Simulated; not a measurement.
# GdGe7: what a guessed cell relaxes into, part 3 of 3

Aim: relax a trial structure of GdGe7 and see where it ends.

DFT PBE, scalar-relativistic, plane waves, PAW.

### 4 Relaxation on the finer mesh

The end of the coarse run is made exact in the group found at a tolerance of 0.06 Å and reduced to its primitive cell.

Contents of input.yaml:

```yaml
crystal:
  lattice:
    - [7.2032768621, 0.0, 0.0]
    - [0.0, 7.2032768621, 0.0]
    - [0.0, 0.0, 7.2032768621]
  atoms:
    - { symbol: Gd, position: [0.5, 0.5, 0.5], spin: 7.61 }
    - { symbol: Ge, position: [0.6582308391, 0.0, 0.0] }
    - { symbol: Ge, position: [0.3417691609, 0.0, 0.0] }
    - { symbol: Ge, position: [0.0, 0.6582308391, 0.0] }
    - { symbol: Ge, position: [0.0, 0.3417691609, 0.0] }
    - { symbol: Ge, position: [0.0, 0.0, 0.6582308391] }
    - { symbol: Ge, position: [0.0, 0.0, 0.3417691609] }
    - { symbol: Ge, position: [0.0, 0.0, 0.0] }
basis:
  ecutwfc: 420
kpoints:
  mp_grid: { grid: [6, 6, 6] }
hamiltonian:
  xc: pbe
scf:
  occupations: { method: gaussian, width: 0.1 }
output:
  forces: true
  stress: true
  eigenvalues: true
  populations: true
magnetization:
  spin_polarized: true
relax:
  adjacent_minimum: "off"
  f_tol: 0.01
  max_steps: 80
  cell: { stress_tol: 0.05 }
```

The run is started by

```bash
$ dft run input.yaml --threads 1 --pin off --max-ram 2560MiB --backend cpu --events-out ev --progress --plain --runs-dir out
```

What it wrote:

```text
Warning: RAYON_NUM_THREADS=1 ignored (pool sized by the plan → 1); use --threads N
Gd: projections on atomic orbitals take those of the free atom [Kr 4d10] 4f7 5s2 5p6 5d1 6s2, of charge +0.00 (hamiltonian.pseudopotentials.projection_atoms); the dataset's partial waves leave at most 2.5e-4 of an orbital's norm unspanned inside its sphere
Engine: dft, x86_64-unknown-linux-gnu
Pseudopotentials: kind: paw
Pseudopotential: Gd, paw, valence charge 18, recommended cutoff 420 eV (normal), Gd.paw
Pseudopotential: Ge, paw, valence charge 14, recommended cutoff 420 eV (normal), Ge.paw
Functional definition: PBE
  parameter kappa = 0.804
  parameter beta = 0.06672455060314922
  exchange = pbe_x(kappa = kappa, mu = beta*pi^2/3)
  correlation = pbe_c(beta = beta)
Crystal: 8 atoms, lattice volume = 373.758 Å³
Basis set: ecut = 420 eV, 7153 PW (Γ), exchange–correlation on 100×100×100 points (8 copies of the dense FFT grid, shifted against one another)
Bands: 75, of which v1, the nominal top of the filled ones, is band 58 counted from 1 (57 counted from 0)
Symmetry: 48 space group operations
Space group: Pm-3m (ITA 221), of the structure as read, at distance tolerance 7.2e-5 Å
Magnetic group: BNS 221.92 (UNI 1594), of the structure as read, at distance tolerance 7.2e-5 Å
k-points: 20 of 216
Non-local potential: Gd, projectors of the file, l = 0: 3, l = 1: 2, l = 2: 2, l = 3: 3
Non-local potential: Ge, projectors of the file, l = 0: 2, l = 1: 2, l = 2: 3, l = 3: 1
PAW form: soft (Blöchl's): semilocal exchange-correlation on the pseudo side does not see the compensation charge
PAW one-centre angular grid: Gd, 590 points (default); XC on 64 Gauss nodes
PAW one-centre angular grid: Ge, 590 points (default); XC on 64 Gauss nodes
Starting moments: Σ|m| = 7.61 μB on 1 of 8 sites
Initial wavefunctions: pseudopotential atomic-orbital guess
Functional: x = pbe(κ = 0.804, μ = 0.2195149727645171), c = pbe(β = 0.06672455060314922)
SCF iter   1: F=—  HF=-39387.273371 eV  |F-HF|=—  |Δ(HF+E_count)|=         —  Δρ=1.81e-2 (↑1.81e-2 ↓1.50e-2)  dr2=8.47e0  dr2_m=3.71e-2  M=7.729 μB ∫|m|=8.298 μB  β_m=0.30  ethr=3.10e-3  ⟨swp⟩=6.2  Hψ=10153  notcnv=0
Mixer restart at iter 1: flushing history
preconditioner: auto → none  [metal: Δε(μ)=0.004 eV  Ē_g=5.718 eV  σ=0.100 eV  W_gap=0.02  n_scr=80 (ndim 8)  ℏωp=11.8 eV  f_vac=0.270  D(μ)=29.97/eV (n_scr^D=364)  sad-step TF]
SCF iter   2: F=—  HF=-39386.770949 eV  |F-HF|=—  |Δ(HF+E_count)|=   5.02e-1  Δρ=8.42e-3 (↑8.03e-3 ↓8.42e-3)  dr2=1.08e0  dr2_m=2.43e-2  M=7.114 μB ∫|m|=7.347 μB  β_m=0.34  ethr=3.10e-3  ⟨swp⟩=3.0  Hψ=6170  notcnv=0  defer=116
SCF iter   3: F=—  HF=-39386.576969 eV  |F-HF|=—  |Δ(HF+E_count)|=   1.94e-1  Δρ=4.94e-3 (↑3.95e-3 ↓4.94e-3)  dr2=3.02e-1  dr2_m=7.76e-3  M=7.162 μB ∫|m|=7.438 μB  β_m=0.48  ethr=9.27e-4  ⟨swp⟩=2.3  Hψ=5242  notcnv=0  defer=170
SCF iter   4: F=—  HF=-39386.569380 eV  |F-HF|=—  |Δ(HF+E_count)|=   7.59e-3  Δρ=1.91e-3 (↑1.91e-3 ↓1.66e-3)  dr2=1.42e-1  dr2_m=4.08e-3  M=7.064 μB ∫|m|=7.297 μB  β_m=0.42  ethr=2.61e-4  ⟨swp⟩=2.3  Hψ=5922  notcnv=0  defer=170
SCF iter   5: F=—  HF=-39386.673880 eV  |F-HF|=—  |Δ(HF+E_count)|=         —  Δρ=5.17e-3 (↑8.10e-4 ↓5.17e-3)  dr2=1.82e-2  dr2_m=2.46e-2  M=7.094 μB ∫|m|=7.331 μB  β_m=1.00  ethr=1.23e-4  ⟨swp⟩=1.6  Hψ=4297  notcnv=0  defer=170
Mixer restart at iter 5: flushing history
SCF iter   6: F=—  HF=-39386.620547 eV  |F-HF|=—  |Δ(HF+E_count)|=   5.33e-2  Δρ=1.29e-3 (↑6.99e-4 ↓1.29e-3)  dr2=2.35e-2  dr2_m=2.48e-3  M=7.071 μB ∫|m|=7.346 μB  β_m=0.42  ethr=4.31e-5  ⟨swp⟩=2.0  Hψ=5746  notcnv=0  defer=173
SCF iter   7: F=—  HF=-39386.631696 eV  |F-HF|=—  |Δ(HF+E_count)|=   1.11e-2  Δρ=1.09e-3 (↑1.09e-3 ↓5.18e-4)  dr2=4.12e-2  dr2_m=1.18e-3  M=7.021 μB ∫|m|=7.269 μB  β_m=0.33  ethr=2.02e-5  ⟨swp⟩=2.0  Hψ=4461  notcnv=0  defer=165
SCF iter   8: F=—  HF=-39386.622987 eV  |F-HF|=—  |Δ(HF+E_count)|=   8.71e-3  Δρ=1.01e-3 (↑3.49e-4 ↓1.01e-3)  dr2=4.32e-3  dr2_m=1.50e-3  M=7.049 μB ∫|m|=7.310 μB  β_m=0.23  ethr=2.02e-5  ⟨swp⟩=2.0  Hψ=3850  notcnv=0  defer=165
SCF iter   9: F=—  HF=-39386.626269 eV  |F-HF|=—  |Δ(HF+E_count)|=   3.28e-3  Δρ=7.79e-4 (↑3.80e-4 ↓7.79e-4)  dr2=9.60e-4  dr2_m=1.09e-3  M=7.031 μB ∫|m|=7.293 μB  β_m=0.04  ethr=3.72e-6  ⟨swp⟩=2.0  Hψ=4361  notcnv=0  defer=165
SCF iter  10: F=—  HF=-39386.627817 eV  |F-HF|=—  |Δ(HF+E_count)|=   1.55e-3  Δρ=6.90e-4 (↑3.50e-4 ↓6.90e-4)  dr2=3.79e-4  dr2_m=8.87e-4  M=7.024 μB ∫|m|=7.284 μB  β_m=0.10  ethr=8.28e-7  ⟨swp⟩=2.0  Hψ=3902  notcnv=0  defer=165
SCF iter  11: F=—  HF=-39386.632941 eV  |F-HF|=—  |Δ(HF+E_count)|=   5.12e-3  Δρ=4.11e-4 (↑2.55e-4 ↓4.11e-4)  dr2=9.72e-5  dr2_m=3.58e-4  M=6.994 μB ∫|m|=7.257 μB  β_m=0.29  ethr=3.27e-7  ⟨swp⟩=2.2  Hψ=5500  notcnv=0  defer=165
SCF iter  12: F=—  HF=-39386.636299 eV  |F-HF|=—  |Δ(HF+E_count)|=   3.36e-3  Δρ=1.24e-4 (↑1.09e-4 ↓1.24e-4)  dr2=4.69e-5  dr2_m=3.98e-5  M=6.942 μB ∫|m|=7.211 μB  β_m=0.50  ethr=8.38e-8  ⟨swp⟩=3.0  Hψ=7333  notcnv=0  defer=193
SCF iter  13: F=—  HF=-39386.636579 eV  |F-HF|=—  |Δ(HF+E_count)|=   2.80e-4  Δρ=4.78e-5 (↑4.78e-5 ↓3.79e-5)  dr2=4.10e-5  dr2_m=4.65e-6  M=6.936 μB ∫|m|=7.202 μB  β_m=0.55  ethr=4.04e-8  ⟨swp⟩=2.0  Hψ=5625  notcnv=0  defer=182
SCF iter  14: F=—  HF=-39386.636592 eV  |F-HF|=—  |Δ(HF+E_count)|=   1.32e-5  Δρ=1.93e-5 (↑1.93e-5 ↓1.23e-5)  dr2=4.23e-6  dr2_m=7.08e-7  M=6.935 μB ∫|m|=7.199 μB  β_m=0.61  ethr=3.54e-8  ⟨swp⟩=2.0  Hψ=3236  notcnv=0  defer=180
SCF iter  15: F=—  HF=-39386.856380 eV  |F-HF|=—  |Δ(HF+E_count)|=         —  Δρ=6.47e-3 (↑1.68e-5 ↓6.47e-3)  dr2=2.16e-2  dr2_m=3.58e-2  M=6.943 μB ∫|m|=7.207 μB  β_m=1.00  ethr=3.65e-9  ⟨swp⟩=2.0  Hψ=5335  notcnv=0  defer=180
Mixer restart at iter 15: flushing history
SCF iter  16: F=—  HF=-39386.609709 eV  |F-HF|=—  |Δ(HF+E_count)|=   2.47e-1  Δρ=7.81e-4 (↑7.81e-4 ↓6.27e-4)  dr2=2.05e-2  dr2_m=1.43e-4  M=6.962 μB ∫|m|=7.239 μB  β_m=0.61  ethr=4.31e-5  ⟨swp⟩=2.1  Hψ=5649  notcnv=0  defer=238
SCF iter  17: F=—  HF=-39386.625457 eV  |F-HF|=—  |Δ(HF+E_count)|=   1.57e-2  Δρ=1.77e-3 (↑1.45e-3 ↓1.77e-3)  dr2=1.61e-1  dr2_m=5.05e-4  M=6.903 μB ∫|m|=7.173 μB  β_m=0.38  ethr=1.77e-5  ⟨swp⟩=2.6  Hψ=5982  notcnv=0  defer=245  recentre
SCF iter  18: F=—  HF=-39386.606419 eV  |F-HF|=—  |Δ(HF+E_count)|=   1.90e-2  Δρ=1.72e-4 (↑1.72e-4 ↓1.07e-4)  dr2=3.42e-4  dr2_m=5.61e-5  M=6.958 μB ∫|m|=7.226 μB  β_m=0.38  ethr=1.77e-5  ⟨swp⟩=2.0  Hψ=5615  notcnv=0  defer=222
SCF iter  19: F=—  HF=-39386.606417 eV  |F-HF|=—  |Δ(HF+E_count)|=         —  Δρ=1.27e-4 (↑9.25e-5 ↓1.27e-4)  dr2=2.65e-5  dr2_m=3.65e-5  M=6.958 μB ∫|m|=7.226 μB  ethr=2.95e-7  ⟨swp⟩=2.0  Hψ=3623  notcnv=0  defer=222
Mixer restart at iter 19: flushing history
SCF iter  20: F=—  HF=-39386.636597 eV  |F-HF|=—  |Δ(HF+E_count)|=         —  Δρ=7.02e-6 (↑6.65e-6 ↓7.02e-6)  dr2=7.55e-8  dr2_m=1.50e-7  M=6.935 μB ∫|m|=7.197 μB  β_m=0.38  ethr=3.65e-9  ⟨swp⟩=3.4  Hψ=5879  notcnv=0  defer=146
SCF iter  21: F=—  HF=-39386.636598 eV  |F-HF|=—  |Δ(HF+E_count)|=   8.39e-7  Δρ=5.51e-6 (↑5.24e-6 ↓5.51e-6)  dr2=4.73e-8  dr2_m=9.06e-8  M=6.935 μB ∫|m|=7.196 μB  β_m=0.53  ethr=6.51e-11  ⟨swp⟩=2.0  Hψ=5833  notcnv=0  defer=146
SCF iter  22: F=—  HF=-39386.636598 eV  |F-HF|=—  |Δ(HF+E_count)|=   6.91e-7  Δρ=4.70e-6 (↑4.70e-6 ↓3.54e-6)  dr2=1.30e-7  dr2_m=5.40e-8  M=6.934 μB ∫|m|=7.195 μB  β_m=0.60  ethr=4.08e-11  ⟨swp⟩=2.5  Hψ=5422  notcnv=0  defer=146
SCF iter  23: F=—  HF=-39386.636599 eV  |F-HF|=—  |Δ(HF+E_count)|=   6.18e-7  Δρ=2.67e-6 (↑1.12e-6 ↓2.67e-6)  dr2=2.03e-7  dr2_m=8.87e-9  M=6.935 μB ∫|m|=7.195 μB  β_m=0.47  ethr=4.08e-11  ⟨swp⟩=3.0  Hψ=5525  notcnv=0  defer=146
SCF iter  24: F=—  HF=-39386.636599 eV  |F-HF|=—  |Δ(HF+E_count)|=   8.56e-8  Δρ=1.28e-6 (↑6.47e-7 ↓1.28e-6)  dr2=4.91e-9  dr2_m=2.88e-9  M=6.934 μB ∫|m|=7.194 μB  β_m=0.62  ethr=4.08e-11  ⟨swp⟩=2.5  Hψ=5009  notcnv=0  defer=146
SCF iter  25: F=—  HF=-39386.636599 eV  |F-HF|=—  |Δ(HF+E_count)|=   2.08e-8  Δρ=7.40e-7 (↑3.98e-7 ↓7.40e-7)  dr2=3.00e-9  dr2_m=9.34e-10  M=6.934 μB ∫|m|=7.194 μB  β_m=0.72  ethr=4.23e-12  ⟨swp⟩=2.3  Hψ=5376  notcnv=0  defer=146
SCF iter  26: F=—  HF=-39386.636599 eV  |F-HF|=—  |Δ(HF+E_count)|=   5.53e-9  Δρ=5.48e-7 (↑2.71e-7 ↓5.48e-7)  dr2=3.76e-9  dr2_m=3.69e-10  M=6.934 μB ∫|m|=7.194 μB  β_m=0.63  ethr=2.59e-12  ⟨swp⟩=2.4  Hψ=5416  notcnv=0  defer=146
SCF iter  27: F=—  HF=-39386.636599 eV  |F-HF|=—  |Δ(HF+E_count)|=   1.30e-9  Δρ=3.51e-7 (↑1.47e-7 ↓3.51e-7)  dr2=7.01e-10  dr2_m=1.52e-10  M=6.934 μB ∫|m|=7.194 μB  β_m=0.81  ethr=2.59e-12  ⟨swp⟩=2.0  Hψ=5340  notcnv=0  defer=146
SCF iter  28: F=—  HF=-39386.636599 eV  |F-HF|=—  |Δ(HF+E_count)|=  4.00e-10  Δρ=3.19e-7 (↑9.07e-8 ↓3.19e-7)  dr2=5.26e-10  dr2_m=9.49e-11  M=6.934 μB ∫|m|=7.194 μB  β_m=0.73  ethr=1.00e-12  ⟨swp⟩=2.2  Hψ=5363  notcnv=0  defer=146
SCF iter  29: F=-39386.636599 eV  HF=-39386.636599 eV  |F-HF|=2.82e-8  |Δ(HF+E_count)|=   1.14e-9  Δρ=2.39e-6 (↑1.23e-7 ↓2.39e-6)  dr2=2.71e-8  dr2_m=4.97e-9  M=6.934 μB ∫|m|=7.194 μB  ethr=1.00e-12  ⟨swp⟩=7.2  Hψ=12389  notcnv=0
SCF 1 converged in 29 iterations: F = -39386.636599 eV  dr2 = 2.71e-8
relax step   1: F+E_penalty+E_count = -39386.63659892 eV  Δ(F+E_penalty+E_count) = +0.000e0 eV  max|allowed force component| = 1.931e-1 eV/Å  Δτ_max = 0.0000 Å  P = +0.677 GPa  Ω = 373.758 Å³  (29 SCF iters, dr2 threshold 1.00e-7 eV, accepted)
[... 19 lines left out ...]
relax step   2: F+E_penalty+E_count = -39386.65674890 eV  Δ(F+E_penalty+E_count) = -2.015e-2 eV  max|allowed force component| = 8.108e-2 eV/Å  Δτ_max = 0.0030 Å  P = +0.317 GPa  Ω = 379.692 Å³  energy of the carried Pulay correction = -6.420e-4 eV  (11 SCF iters, dr2 threshold 8.00e-7 eV, accepted)
[... 16 lines left out ...]
relax step   3: F+E_penalty+E_count = -39386.66226019 eV  Δ(F+E_penalty+E_count) = -5.511e-3 eV  max|allowed force component| = 9.786e-3 eV/Å  Δτ_max = 0.0016 Å  P = +0.012 GPa  Ω = 385.282 Å³  energy of the carried Pulay correction = -1.238e-3 eV  (11 SCF iters, dr2 threshold 4.11e-7 eV, accepted)
[... 33 lines left out ...]
relax step   4: F+E_penalty+E_count = -39386.66348713 eV  Δ(F+E_penalty+E_count) = -1.227e-3 eV  max|allowed force component| = 9.765e-3 eV/Å  Δτ_max = 0.0000 Å  P = +0.013 GPa  Ω = 385.282 Å³  stress off target by 1.27e-2 GPa  SCF on the basis re-selected at this cell (its energy is not comparable with the rows above)  (29 SCF iters)
basis re-selected at this cell: Δ(F+E_penalty+E_count) = -1.227e-3 eV, ΔP = +0.001 GPa vs the last step (what re-selecting the basis moved, of the pressure what is left beyond the Pulay correction that the steps carried, after the strain that the cell walked since its last selection, with what the two solves' SCF thresholds leave and, on support functions, any second-order correction that the steps lacked; it is no measure of the basis error at this ecutwfc). This SCF's stress stands 1.27e-2 GPa from its target on what of the cell is left free (relax.cell.stress_tol is 5.00e-2 GPa) and its largest allowed force component is 9.77e-3 eV/Å (relax.f_tol is 1.00e-2 eV/Å): within both
SCF converged after 29 iterations
Magnetization: 6.9207 μB (61.4603 up, 54.5397 down)
Absolute magnetization: 7.2232 μB (∫|ρ↑−ρ↓|, with the PAW one-centre terms)
Spin contamination: 0.1369 ħ² per cell (⟨S²⟩ above its minimum at these occupations)
Per-site moments (μB) at R_I (Å): [(6.93270333937798, 2.1753486819459), (-0.006824576121100434, 0.9537271939659722), (-0.006824576121100632, 0.9537271939659722), (-0.006824576121100611, 0.9537271939659722), (-0.006824576121100343, 0.9537271939659722), (-0.006824576121100873, 0.9537271939659722), (-0.0068245761211011054, 0.9537271939659722), (-0.000782878197060183, 1.0239266944828485)]
Free energy (F): -39386.663487 eV
Harris-Foulkes:  -39386.663487 eV  (|F-HF|=4.37e-11)
Internal energy: -39386.616681 eV  (E = F + TS)
E sigma→0 (E₀):  -39386.640084 eV
Entropy (-TS):   -0.046806 eV (-5.851 meV/atom)
Fermi energy:    2.739655 eV
--- Per-component energies (eV) ---
  E_band       = -1795.351581
  E_kinetic    = 1141.768482
  E_local      = -27576.252830  (includes V_loc(G=0)·N_el)
  E_nonlocal   = 3236.652648
  E_hartree    = 12178.910485
  E_xc         = -740.863089
  E_vxc        = -675.862729  (∫ρ·V_xc dr)
  E_paw        = -20585.328434  (= ΣΔE_a)
  E_vpaw       = -2279.480084  (= ΣTr[D̂ρ^β])
  E_aug_tail   = 0.002196  (compensation charges beyond the density's cutoff)
  E_ewald      = -7041.506139
  E_smearing   = -0.046806  (= −TS)
  E_closure    = 0.000000  (closes the sum)
  Σ components = -39386.663487   (vs F -39386.663487, Δ=0.00e0)
--- Forces (eV/Å), atoms counted from 1 ---
  atom   1  Gd    -0.00000000    -0.00000000     0.00000000
  atom   2  Ge     0.00976538     0.00000000    -0.00000000
  atom   3  Ge    -0.00976538    -0.00000000     0.00000000
  atom   4  Ge     0.00000000     0.00976538    -0.00000000
  atom   5  Ge    -0.00000000    -0.00976538     0.00000000
  atom   6  Ge    -0.00000000    -0.00000000     0.00976538
  atom   7  Ge     0.00000000     0.00000000    -0.00976538
  atom   8  Ge    -0.00000000    -0.00000000    -0.00000000
  max |Σ_I F_I| component: 2.43e-17 eV/Å
--- Stress (GPa, compression-positive) ---
        0.012733      -0.000000       0.000000
       -0.000000       0.012733       0.000000
        0.000000       0.000000       0.012733
  P = ⅓ Tr σ = 0.0127 GPa (0.127 kbar)
--- Band table (eV; the first three rows and the last of 40) ---
  k-point 0 ↑: bands = ["-43.5764", "-22.2424", "-22.2424", "-22.0894", "-22.0894", "-22.0894", "-22.0046", "-21.8572", "-21.8572", "-21.8362", "-21.8362", "-21.8362", "-21.8324", "-21.8324", "-21.8324", "-21.7764", "-21.7764", "-21.7744", "-21.7744", "-21.7744", "-21.7691", "-21.7597", "-21.7560", "-21.7560", "-21.7560", "-21.7552", "-21.7552", "-21.6832", "-21.6832", "-21.6832", "-21.6820", "-21.6820", "-21.6820", "-21.6313", "-21.6313", "-21.6313", "-21.2665", "-21.2665", "-21.2665", "-8.8766", "-6.2350", "-6.2350", "-4.8627", "-4.5264", "-4.5264", "-4.5264", "-1.6810", "-1.6810", "-1.6810", "-1.6091", "-1.6091", "-1.6091", "-0.9857", "1.8278", "1.9298", "1.9298", "1.9298", "2.3726", "2.3726", "2.3726", "2.5710", "2.5710", "2.5710", "2.7210", "2.7210", "3.1932", "3.1932", "3.4898", "3.4898", "3.4898", "4.0542", "4.0542", "4.0542", "4.9410", "6.3349"]
[... 3 lines left out ...]
--- Relaxed structure (3 steps of the walk, 3 accepted, 1 SCFs on fresh bases) ---
  F+E_penalty+E_count = -39386.66348713 eV   max|allowed force component| = 9.765e-3 eV/Å   (the final SCF, on the basis selected at the relaxed cell)
  cell:  # Å, volume = 385.2815 Å³
    - [7.27655898892526, 1.3942930326553425e-34, 3.209883240645393e-34]
    - [1.3942930326553425e-34, 7.27655898892526, -3.209883240645393e-35]
    - [1.925929944387236e-34, -3.209883240645393e-35, 7.27655898892526]
  atoms:
    - { symbol: Gd, position: [0.5, 0.5, 0.5] }
    - { symbol: Ge, position: [0.6588708294871862, -1.881439158249696e-20, -2.6340148215495515e-20] }
    - { symbol: Ge, position: [0.341129170512814, -1.8814391582496868e-20, -2.6340148215495482e-20] }
    - { symbol: Ge, position: [-4.1391661481492944e-20, 0.6588708294871862, -2.6340148215495497e-20] }
    - { symbol: Ge, position: [-4.1391661481492824e-20, 0.341129170512814, -2.634014821549549e-20] }
    - { symbol: Ge, position: [-4.1391661481492824e-20, -1.8814391582496727e-20, 0.6588708294871862] }
    - { symbol: Ge, position: [-4.139166148149281e-20, -1.881439158249675e-20, 0.341129170512814] }
    - { symbol: Ge, position: [-4.139166148149298e-20, -1.8814391582496865e-20, -2.6340148215495503e-20] }
--- Löwdin populations: 8 sites ---
  site symbol       q [e]    m [muB]
     0     Gd     17.0486     7.1014
     1     Ge     14.1114    -0.0312
     2     Ge     14.1114    -0.0312
     3     Ge     14.1114    -0.0312
     4     Ge     14.1114    -0.0312
     5     Ge     14.1114    -0.0312
     6     Ge     14.1114    -0.0312
     7     Ge     13.9974    -0.0005
  spilling = 0.002464 (of n_electrons = 116.000000)
```

Run time: 9.6 min. Hardware: 1 thread of Intel Xeon at 2.70GHz, shared host; peak memory 1.5 GiB.

Step by step:

```csv
step,E - E(step 1) (eV/cell),largest force component (eV/Å),pressure (GPa),volume (Å³)
1,0.0000,0.1931,0.68,373.76
2,-0.0202,0.0811,0.32,379.69
3,-0.0257,0.0098,0.01,385.28
4,-0.0269,0.0098,0.01,385.28
```

Step 1 is the start. Step 4 repeats the geometry before it on a plane-wave basis chosen anew for that cell, so its energy need not be comparable with the rows above.

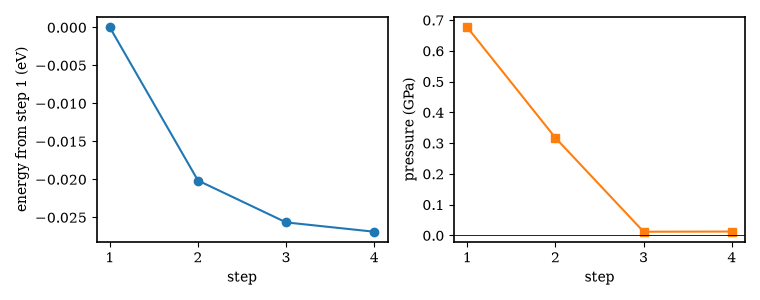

Energy and pressure along the relaxation.

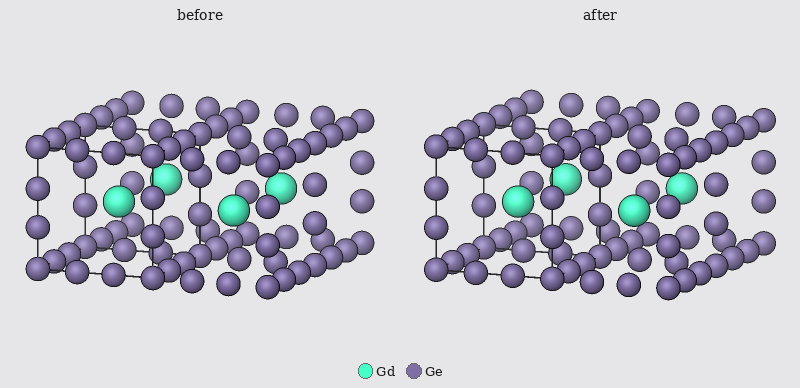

Before and after, at one scale. The change is too small to see at this scale.

|  | before | after | change |
| --- | --- | --- | --- |
| a (Å) | 7.203 | 7.277 | +1.0 % |
| b (Å) | 7.203 | 7.277 | +1.0 % |
| c (Å) | 7.203 | 7.277 | +1.0 % |
| volume (Å³/atom) | 46.72 | 48.16 | +3.1 % |
| shortest distance (Å) | 2.280 | 2.312 | +1.4 % |
| space group (0.01 Å) | Pm-3m | Pm-3m | same |

The run keeps the 48 symmetry operations of the start, so it could not have lowered the symmetry.

By site:

```csv
atom,moment in the atom's sphere (μB),Löwdin electrons
Gd1,6.93,17.05
Ge2,-0.01,14.11
Ge3,-0.01,14.11
Ge4,-0.01,14.11
Ge5,-0.01,14.11
Ge6,-0.01,14.11
Ge7,-0.01,14.11
Ge8,0.00,14.00
```

The Löwdin counts miss 0.28 of the 116 electrons, which the atomic orbitals do not span, so they are no charges.

### 5 Summary of results

The summary covers parts 1 to 3. Changes of volume or cell count from the first structure of part 1.

```
                              quantity                                                                      value
symmetry at the end (tolerance 0.05 Å)                                                space group Pm-3m (No. 221)
                     conventional cell  a = 7.277 Å, b = 7.277 Å, c = 7.277 Å, α = 90.00°, β = 90.00°, γ = 90.00°
                                volume                                                              48.16 Å³/atom
              energy over the elements                                                              +1.31 eV/atom
                       gap on the mesh                                                               none (metal)
                          total moment                                                               6.92 μB/cell
```

In words: The space group Pm-3m (No. 221) is kept, and the volume per atom grows by 129.4 % from the first guess. With a positive formation energy it can't be a ground state. No finished test with a distortion of lower symmetry is shown, so the end may be a saddle point. The runs treat Gd without spin-orbit coupling. The open f shell has no Hubbard U here, which places its levels poorly. Other magnetic orders were not searched.
